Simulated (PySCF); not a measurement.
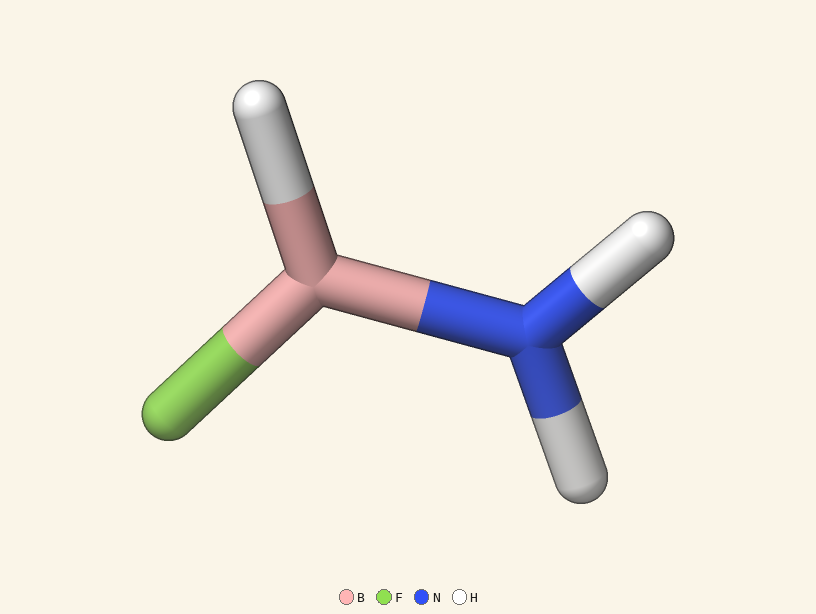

The picture comes from a calculation with PySCF.

A stick model of a molecule. Every bond is drawn as one stick, whatever its order.

Q: Give the formula.

A: BFH3N, 6 atoms: 1 boron, 1 fluorine, 3 hydrogen and 1 nitrogen.

Q: How many sets of symmetry-equivalent atoms are there?

A: 6: 1 B, 1 F, 1 N, 1 H, 1 H, 1 H.

Q: Count the bonded pairs by element.

A: 2 N–H, 1 B–F, 1 B–H, 1 B–N. Sticks follow a distance rule.

Q: Give the symmetry (Schoenflies symbol).

A: Cs.

Cost: the PBE0-D4/def2-TZVP run behind this (6 atoms in its input) took 50 s (wall time) on 4 threads of Arm Neoverse V1. The host was shared with other jobs, which can slow a run.
